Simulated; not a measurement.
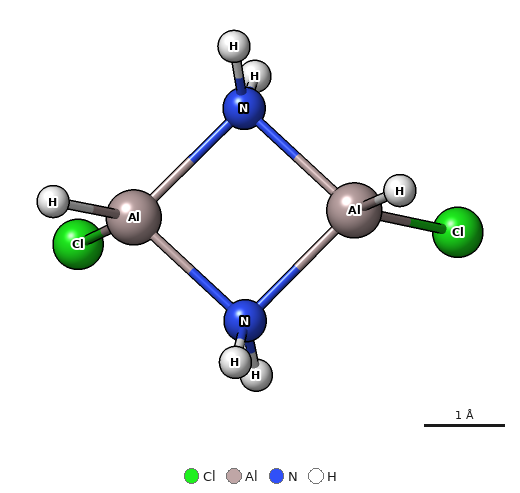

Figure 1. The input geometry (ball-and-stick view, seen at a tilt). Sticks mark near contacts. Bond lengths as drawn: Al–Cl 2.12 Å, Al–H 1.58 Å, Al–N 1.94 Å and H–N 1.01 to 1.02 Å.

**Al2N2H6Cl2: single-point calculation**

System: Al2N2H6Cl2, multiplicity 3.
Method: UKS wB97/6-31G.

The geometry comes from this level: PBE0-D4/def2-TZVP.

### The input
```yaml
crystal:
  periodic: [false, false, false]
  atoms:
    - {symbol: Cl, position_ang: [-1.769441, -1.764962, 1.606826]}
    - {symbol: Al, position_ang: [-0.013856, -1.307346, 0.510368]}
    - {symbol: N, position_ang: [0.657545, 0.416994, 1.103360]}
    - {symbol: Al, position_ang: [0.232309, 1.246601, -0.601521]}
    - {symbol: Cl, position_ang: [-1.345802, 2.631026, -0.307168]}
    - {symbol: N, position_ang: [-0.527221, -0.453259, -1.157800]}
    - {symbol: H, position_ang: [1.132775, -2.376287, 0.320833]}
    - {symbol: H, position_ang: [0.134313, 0.806327, 1.881842]}
    - {symbol: H, position_ang: [1.636773, 0.436973, 1.366027]}
    - {symbol: H, position_ang: [1.519795, 1.638949, -1.427209]}
    - {symbol: H, position_ang: [-1.532283, -0.417876, -1.299121]}
    - {symbol: H, position_ang: [-0.124916, -0.857151, -1.996437]}
basis:
  gaussian: {orbitals: 6-31G}
magnetization: {spin_polarized: true, initial_magnetization: 2}
hamiltonian: {xc: {name: wB97}}
accuracy: high
kpoints: {mp_grid: {grid: [2, 2, 2]}}
output: {forces: true}
```

Hardware: 2 CPU threads, shared host.

Run as:
```bash
dft run in.yaml --threads 2 --pin off --events-out ev --progress --plain --max-ram 32768MiB --backend cpu
```

### What the program printed
```
Error: invalid value for `basis.gaussian`: such a run doesn't read kpoints; remove what it names
```

### What the run reported

```json
{"quantity": "outcome", "value": "refused by the program"}
```

This input holds a deliberate fault: key. The program refused the input: “invalid value for `basis.gaussian`: such a run doesn't read kpoints; remove what it names”

Run time: the run behind this (12 atoms in its input) lasted 0.05 s of wall time on 4 threads of Arm Neoverse V2. The machine was shared with other jobs. The program was a development build.
